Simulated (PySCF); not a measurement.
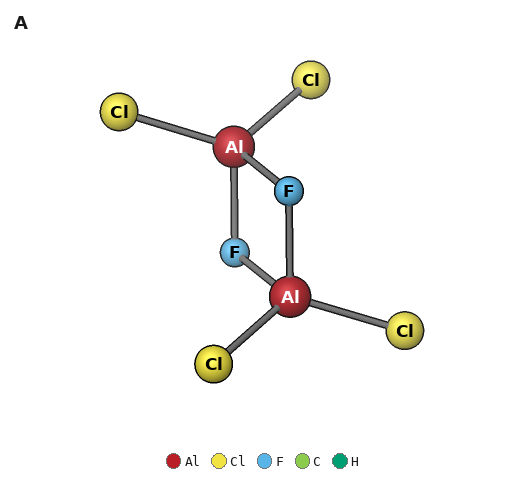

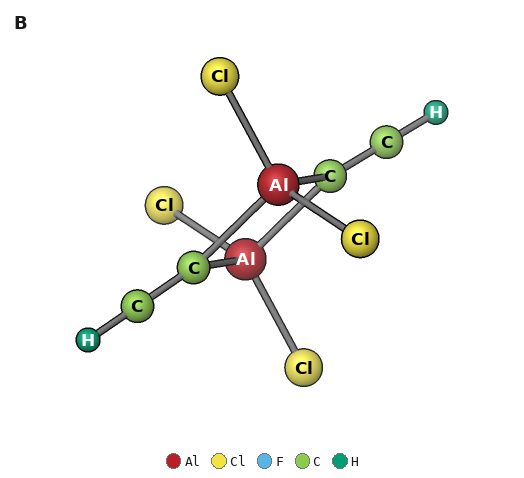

Two related species, optimised with PBE0-D3(BJ)/def2-SVP; properties computed with PySCF 2.14.0. Both: charge 0, singlet.

> What are A and B?

A is (Cl2Al-mu-F)2, B is (Cl2Al-mu-CCH)2.

Compare them. With PBE0/pcSseg-1 (pcSseg-2 on Al): dipole moment (D), HOMO–LUMO gap (eV), HOMO energy (Kohn–Sham orbital) (eV). With ωB97X-D/def2-SVPD: lowest vertical singlet excitation (eV), mean static polarisability (bohr³).

```csv
quantity,A,B
dipole moment (D),0.02,0.22
HOMO–LUMO gap (eV),8.63,6.12
HOMO energy (Kohn–Sham orbital) (eV),−9.77,−9.06
lowest vertical singlet excitation (eV),7.74,4.89
mean static polarisability (bohr³),92.0,137.8
```

Each is one conformer, and no frequency run is at hand to confirm it as a minimum.

Run times: 5 timed runs behind this (inputs of 8 to 12 atoms) took 42 s to 11 min of wall time each (median 1.9 min), on one thread of Arm Neoverse V1. The hosts were shared with other jobs.
